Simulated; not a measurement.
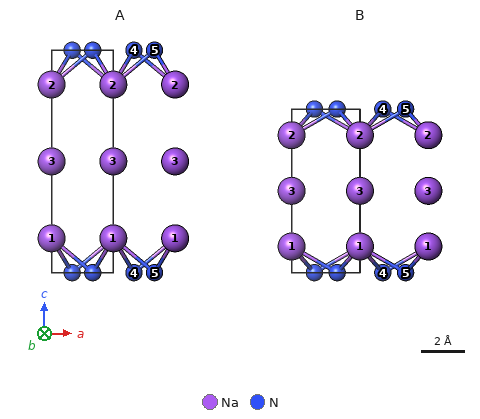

Two geometries of solid Na$_{3}$N$_{2}$ (a generated structure, set up in P6/mmm) (coarse preliminary run), drawn at one scale. One is the start of a relaxation, the other its converged end. The picture is a ball-and-stick view of the cell of the calculation, repeated 2 × 1 × 1 with one cell outlined, seen along the b axis.

Level of theory: DFT PBE, scalar-relativistic, plane waves, PAW. (plane-wave cutoff 420 eV; k-point mesh 6 × 6 × 2; occupations gaussian; smearing width 0.1 eV; no spin polarisation; cell and atoms relaxed; force threshold 0.04 eV/Å; at most 70 steps)

Question: Which of the two is the end point?

Answer: Structure A is the relaxed one. After 10 accepted moves (13 points after the start) the energy has fallen by 270 meV per atom. The largest force component goes from 0.29 to 0.0035 eV/Å. The pressure goes from 0.62 to 0.08 GPa. The SCF was repeated 3 times at an unchanged geometry on a basis and grid sized afresh for the cell, which shifted the energy by 32.7 meV per atom at most. The largest moves relative to the cell, 0.060 Å, are those of Na1 and Na2. Na1 goes along −c. N stays in place. Cell: a = b 3.685 → 3.326 Å (−9.7 %), c 7.631 → 10.375 Å (+36.0 %). Volume +10.8 %. Some distances before and after: Na1–Na3 2.595 → 3.588 Å, Na1–Na2 2.442 → 3.200 Å, Na1–N4 2.453 → 2.500 Å. Bond angles that change, for instance: Na1–N4–Na2 59.7° → 79.6°, N4–Na1–N5 120.3° → 100.4°, N4–Na1–N4 97.4° → 83.4°. The space group stays P6/mmm (No. 191).

Limits of the set-up: the k-point mesh is coarse for a cell with partly filled bands.

Time and hardware: the PBE cell relaxation behind this (5 atoms in its input) took 13 s on one thread of Intel Xeon 6975P-C (Granite Rapids), with a peak memory of 0.38 GiB. The command was `dft run input.yaml --threads 1 --pin off --max-ram 2048MiB --backend cpu --events-out ev --progress --plain --runs-dir out`. The host was shared, so the time is rough. The program was a development build.
